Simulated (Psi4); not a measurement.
# Property calculation, with input and output: OF

System: OF (Oxygen monofluoride), multiplicity 2, SMILES [O]F.
Method: B3LYP/cc-pVTZ, UKS (Psi4 1.11).

The geometry comes from this level: PBE0-D4/def2-TZVP.

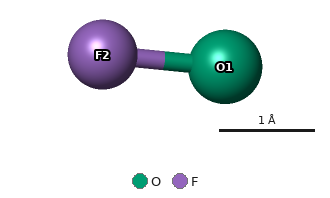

*The structure (ball-and-stick view, seen at a tilt; atoms are numbered from 1 in the order of the input).*

## Input file (job.py)
```python
import psi4

psi4.set_memory(1600000000)
psi4.set_num_threads(1)
psi4.set_output_file('output.dat', False)

m = psi4.geometry("""
0 2
O      0.000000     0.000000    -0.015950
F      0.000000     0.000000     1.314400
units angstrom
symmetry c1
""")

options = {'reference': 'uks', 'puream': True, 'scf_type': 'pk', 'dft_radial_points': 75, 'dft_spherical_points': 302, 'maxiter': 100}
psi4.set_options(options)

energy_value, wavefunction = psi4.energy('b3lyp/cc-pVTZ', return_wfn=True)
psi4.oeprop(wavefunction, 'DIPOLE', 'QUADRUPOLE', 'MULLIKEN_CHARGES', 'LOWDIN_CHARGES')
print(f'b3lyp/cc-pVTZ energy: {energy_value:.10f} Eh')
```

Command:
```bash
python job.py
```

## Output
```
Psi4 1.11 release

   => Loading Basis Set <=

    Name: CC-PVTZ
    Role: ORBITAL
    Keyword: BASIS

         ---------------------------------------------------------
                                   SCF
                              UKS Reference
                        1 Threads,   1525 MiB Core
         ---------------------------------------------------------

  ==> Geometry <==

    Molecular point group: c1
    Full point group: C_inf_v

    Geometry (in Angstrom), charge = 0, multiplicity = 2:

       Center              X                  Y                   Z               Mass
    ------------   -----------------  -----------------  -----------------  -----------------
         O            0.000000000000     0.000000000000    -0.722267199834    15.994914619570
         F            0.000000000000     0.000000000000     0.608082800166    18.998403162730

  Running in c1 symmetry.

  Rotational constants: A = ************  B =      1.09686  C =      1.09686 [cm^-1]
  Rotational constants: A = ************  B =  32883.00257  C =  32883.00257 [MHz]
  Nuclear repulsion =   28.639650594384939

  Charge       = 0
  Multiplicity = 2
  Electrons    = 17
  Nalpha       = 9
  Nbeta        = 8

  ==> Algorithm <==

  SCF Algorithm Type is PK.
  DIIS enabled.
  MOM disabled.
  Fractional occupation disabled.
  Guess Type is SAD.
  Energy threshold   = 1.00e-06
  Density threshold  = 1.00e-06
  Integral threshold = 1.00e-12

  ==> Primary Basis <==

  Basis Set: CC-PVTZ
    Blend: CC-PVTZ
    Number of shells: 20
    Number of basis functions: 60
    Number of Cartesian functions: 70
    Spherical Harmonics?: true
    Max angular momentum: 3

  ==> DFT Potential <==

   => LibXC <=

    Version 7.1.2

   => Composite Functional: B3LYP <=

    B3LYP Hyb-GGA Exchange-Correlation Functional

    Deriv               =              1
    GGA                 =           TRUE
    Meta                =          FALSE

    Exchange Hybrid     =           TRUE
    MP2 Hybrid          =          FALSE

   => Exchange Functionals <=

    0.0800   Slater exchange
    0.7200         Becke 88

   => Exact (HF) Exchange <=

    0.2000               HF

   => Correlation Functionals <=

    0.1900   Vosko, Wilk & Nusair (VWN5_RPA)
    0.8100   Lee, Yang & Parr

   => LibXC Density Thresholds  <==

    XC_HYB_GGA_XC_B3LYP:  1.00E-15

   => Molecular Quadrature <=

    Radial Scheme          =       TREUTLER
    Pruning Scheme         =           NONE
    Nuclear Scheme         =       TREUTLER

    Blocking Scheme        =         OCTREE
    BS radius alpha        =              1
    Pruning alpha          =              1
    Radial Points          =             75
    Spherical Points       =            302
    Total Points           =          42987
    Total Blocks           =            381
    Max Points             =            253
    Max Functions          =             60
    Weights Tolerance      =       1.00E-15

  ==> Integral Setup <==

  Using in-core PK algorithm.
   Calculation information:
      Number of atoms:                   2
      Number of AO shells:              20
      Number of primitives:             52
      Number of atomic orbitals:        70
      Number of basis functions:        60

      Integral cutoff                 1.00e-12
      Number of threads:                 1

  Performing in-core PK
  Using 3350730 doubles for integral storage.
  We computed 22155 shell quartets total.
  Whereas there are 22155 unique shell quartets.

  ==> DiskJK: Disk-Based J/K Matrices <==

    J tasked:                  Yes
    K tasked:                  Yes
    wK tasked:                  No
    Memory [MiB]:             1072
    Schwarz Cutoff:          1E-12

  Cached 100.0% of DFT collocation blocks in 0.070 [GiB].

  Minimum eigenvalue in the overlap matrix is 1.0418251259E-02.
  Reciprocal condition number of the overlap matrix is 3.0207564042E-03.
    Using symmetric orthogonalization.

  ==> Pre-Iterations <==

  SCF Guess: Superposition of Atomic Densities via on-the-fly atomic UHF (no occupation information).

   -------------------------
    Irrep   Nso     Nmo
   -------------------------
     A         60      60
   -------------------------
    Total      60      60
   -------------------------

  ==> Iterations <==

                        Total Energy        Delta E     RMS |[F,P]|

   @UKS iter SAD:  -174.58290787483699   -1.74583e+02   0.00000e+00
   @UKS iter   1:  -174.91247932666266   -3.29571e-01   4.83541e-03 ADIIS/DIIS
   @UKS iter   2:  -174.86996299671611    4.25163e-02   7.87890e-03 ADIIS/DIIS
   @UKS iter   3:  -174.94069516667625   -7.07322e-02   1.73511e-03 ADIIS/DIIS
   @UKS iter   4:  -174.94361828134683   -2.92311e-03   4.67552e-04 ADIIS/DIIS
   @UKS iter   5:  -174.94389544042522   -2.77159e-04   1.27103e-04 ADIIS/DIIS
   @UKS iter   6:  -174.94392603106834   -3.05906e-05   3.81624e-05 DIIS
   @UKS iter   7:  -174.94393170084800   -5.66978e-06   1.26125e-05 DIIS
   @UKS iter   8:  -174.94393212347245   -4.22624e-07   2.97795e-06 DIIS
   @UKS iter   9:  -174.94393215208277   -2.86103e-08   5.97474e-07 DIIS
  Energy and wave function converged.

  ==> Post-Iterations <==

   Electrons on quadrature grid:
      Nalpha   =    8.9999989508 ; deviation = -1.049e-06
      Nbeta    =    7.9999991000 ; deviation = -9.000e-07
      Ntotal   =   16.9999980509 ; deviation = -1.949e-06

   @Spin Contamination Metric:   2.914553571E-03
   @S^2 Expected:                7.500000000E-01
   @S^2 Observed:                7.529145536E-01
   @S   Expected:                5.000000000E-01
   @S   Observed:                5.000000000E-01

    Orbital Energies [Eh]
    ---------------------

    Alpha Occupied:

       1A    -24.789803     2A    -19.292552     3A     -1.342628
       4A     -0.957198     5A     -0.578000     6A     -0.571556
       7A     -0.538183     8A     -0.393128     9A     -0.339134

    Alpha Virtual:

      10A     -0.018347    11A      0.497492    12A      0.522079
      13A      0.550910    14A      0.660347    15A      0.733546
      16A      0.741187    17A      0.745923    18A      1.335702
      19A      1.356182    20A      1.356574    21A      1.364962
      22A      1.426993    23A      1.936384    24A      1.936696
      25A      1.956613    26A      2.355349    27A      2.377804
      28A      2.581851    29A      3.473851    30A      3.529988
      31A      3.811653    32A      4.365907    33A      4.387536
      34A      4.699292    35A      4.983426    36A      4.985774
      37A      5.019226    38A      5.019591    39A      5.137196
      40A      5.173868    41A      5.610667    42A      6.041631
      43A      6.042180    44A      6.195275    45A      6.247636
      46A      6.754211    47A      6.789286    48A      6.789288
      49A      6.848934    50A      6.866215    51A      6.869463
      52A      7.349757    53A      7.369602    54A      7.957088
      55A      8.174171    56A      8.174286    57A      8.588325
      58A      8.606878    59A      9.531377    60A     10.528021

    Beta Occupied:

       1A    -24.783513     2A    -19.268707     3A     -1.321766
       4A     -0.902598     5A     -0.559705     6A     -0.529490
       7A     -0.504730     8A     -0.319433

    Beta Virtual:

       9A     -0.184985    10A      0.004371    11A      0.504806
      12A      0.558553    13A      0.575829    14A      0.670504
      15A      0.748106    16A      0.751282    17A      0.755653
      18A      1.368157    19A      1.369964    20A      1.395889
      21A      1.399601    22A      1.435762    23A      1.950244
      24A      1.950844    25A      1.975662    26A      2.380343
      27A      2.381510    28A      2.590489    29A      3.548015
      30A      3.577178    31A      3.824885    32A      4.392575
      33A      4.397629    34A      4.724540    35A      5.022552
      36A      5.026585    37A      5.080704    38A      5.082460
      39A      5.179587    40A      5.181703    41A      5.626952
      42A      6.124357    43A      6.135203    44A      6.260025
      45A      6.282377    46A      6.778967    47A      6.803821
      48A      6.803834    49A      6.877179    50A      6.877530
      51A      6.889428    52A      7.369617    53A      7.370952
      54A      7.964144    55A      8.196578    56A      8.197195
      57A      8.608372    58A      8.610406    59A      9.543716
      60A     10.541737

    Final Occupation by Irrep:
              A
    DOCC [     8 ]
    SOCC [     1 ]
    NA   [     9 ]
    NB   [     8 ]

  @UKS Final Energy:  -174.94393215208277

   => Energetics <=

    Nuclear Repulsion Energy =             28.6396505943849391
    One-Electron Energy =                -299.2131865095498711
    Two-Electron Energy =                 110.9007990204329133
    DFT Exchange-Correlation Energy =     -15.2711952573507368
    Empirical Dispersion Energy =           0.0000000000000000
    VV10 Nonlocal Energy =                  0.0000000000000000
    Total Energy =                       -174.9439321520827662

  UHF NO Occupations:
  HONO-2 :    7  A 1.9994393
  HONO-1 :    8  A 1.9994187
  HONO-0 :    9  A 1.0000000
  LUNO+0 :   10  A 0.0005813
  LUNO+1 :   11  A 0.0005607
  LUNO+2 :   12  A 0.0001915
  LUNO+3 :   13  A 0.0001039

Computation Completed

Properties will be evaluated at   0.000000,   0.000000,   0.000000 [a0]

Properties computed using the SCF density matrix

 Multipole Moments:

 ------------------------------------------------------------------------------------
     Multipole            Electronic (a.u.)      Nuclear  (a.u.)        Total (a.u.)
 ------------------------------------------------------------------------------------

 L = 1.  Multiply by 2.5417464519 to convert [e a0] to [Debye]
 Dipole X            :         -0.0000000            0.0000000           -0.0000000
 Dipole Y            :         -0.0000000            0.0000000           -0.0000000
 Dipole Z            :          0.6069660           -0.5771080            0.0298580
 Magnitude           :                                                    0.0298580

 ------------------------------------------------------------------------------------

	total time  =          2 seconds =       0.03 minutes

Properties will be evaluated at   0.000000,   0.000000,   0.000000 [a0]
OEProp: No title given, name of density matrix used for the following properties is 'SCF alpha density'

 Multipole Moments:

 ------------------------------------------------------------------------------------
     Multipole            Electronic (a.u.)      Nuclear  (a.u.)        Total (a.u.)
 ------------------------------------------------------------------------------------

 L = 1.  Multiply by 2.5417464519 to convert [e a0] to [Debye]
 Dipole X            :         -0.0000000            0.0000000           -0.0000000
 Dipole Y            :         -0.0000000            0.0000000           -0.0000000
 Dipole Z            :          0.6069660           -0.5771080            0.0298580
 Magnitude           :                                                    0.0298580

 L = 2.  Multiply by 1.3450342976 to convert [e a0^2] to [Debye ang]
 Quadrupole XX       :         -7.6489571            0.0000000           -7.6489571
 Quadrupole XY       :         -0.0139592            0.0000000           -0.0139592
 Quadrupole XZ       :          0.0000000            0.0000000            0.0000000
 Quadrupole YY       :         -6.9389131            0.0000000           -6.9389131
 Quadrupole YZ       :          0.0000000            0.0000000            0.0000000
 Quadrupole ZZ       :        -33.9416972           26.7874197           -7.1542776
 Traceless XX        :          8.5275654           -8.9291399           -0.4015745
 Traceless YY        :          9.2376094           -8.9291399            0.3084695
 Traceless ZZ        :        -17.7651747           17.8582798            0.0931050

 ------------------------------------------------------------------------------------
  Mulliken Charges: (a.u.)
   Center  Symbol    Alpha    Beta     Spin     Total
       1     O     4.41827  3.55905  0.85922  0.02269
       2     F     4.58173  4.44095  0.14078 -0.02269

   Total alpha =  9.00000, Total beta =  8.00000, Total charge = -0.00000

  Lowdin Charges: (a.u.)
   Center  Symbol    Alpha    Beta     Spin     Total
       1     O     4.44558  3.60443  0.84116 -0.05001
       2     F     4.55442  4.39557  0.15884  0.05001

  Total alpha =  9.00000, Total beta =  8.00000, Total charge = -0.00000
```

## Standard output
```
b3lyp/cc-pVTZ energy: -174.9439321521 Eh
```

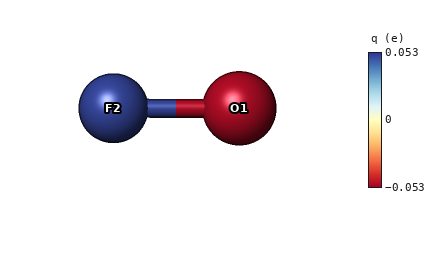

*Löwdin charges, as the colour of each atom (ball-and-stick view, seen on its broad side; atoms are numbered from 1 in the order of the input).*

By element: O −0.05 and F +0.05 e.

## Summary

| quantity | value |
| --- | --- |
| outcome | converged |
| total energy | −174.943932 hartree |
| basis functions | 60 |
| ⟨S²⟩ | 0.753 |
| dipole moment | 0.08 D |
| hardware | 1 thread of Intel Xeon @ 2.70GHz, 189 GiB of memory available, shared host |
| wall time | 4.2 s |
| peak memory | 0.31 GiB |
